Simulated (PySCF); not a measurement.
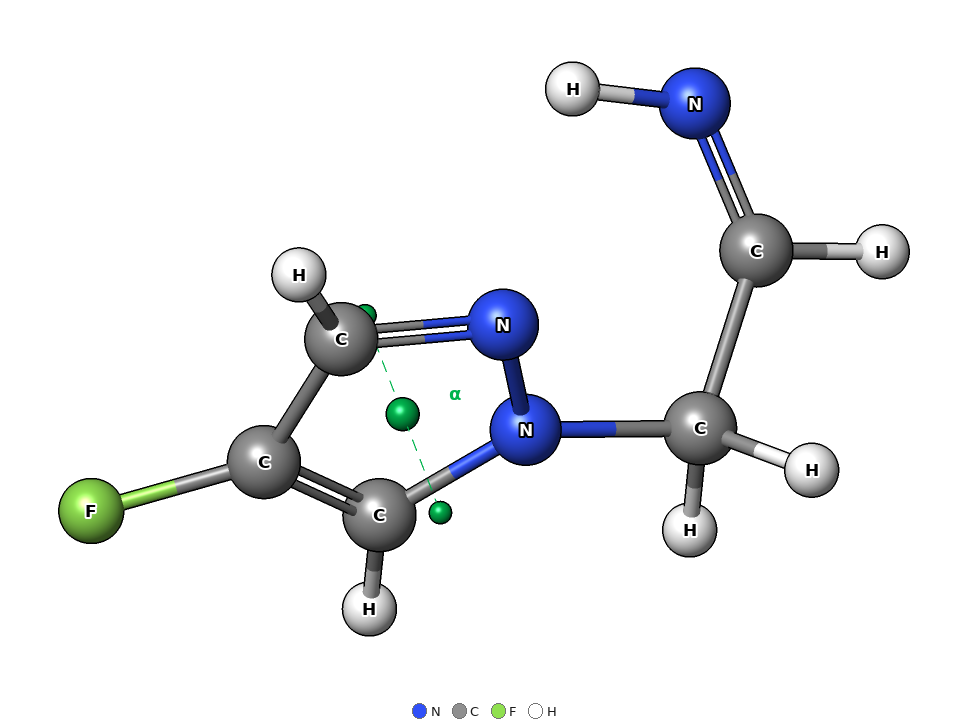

The small points mark where nucleus-independent chemical shifts (NICS) were computed: at the centre of each lettered ring and 1 Å above and below it. Geometry: a frame of a GFN2-xTB molecular-dynamics simulation, not a minimum. Method: GIAO PBE0/pcSseg-1 NMR shielding, non-relativistic, gas phase (PySCF 2.14.0).

Give NICS(0), NICS(1) and the out-of-plane component NICS(1)zz for each ring (means of the two sides).

```
ring  members  NICS(0)  NICS(1)  NICS(1)zz
   α     C3N2    −15.0    −11.3      −29.6
```

Values in ppm.

Question. What do the values say about the ring currents?

Answer. Ring α: diatropic, as in an aromatic ring. NICS is one index among several.

The PBE0/pcSseg-1 NMR shielding run behind this (15 atoms in its input) took 61 s of wall time on one thread (processor not recorded).
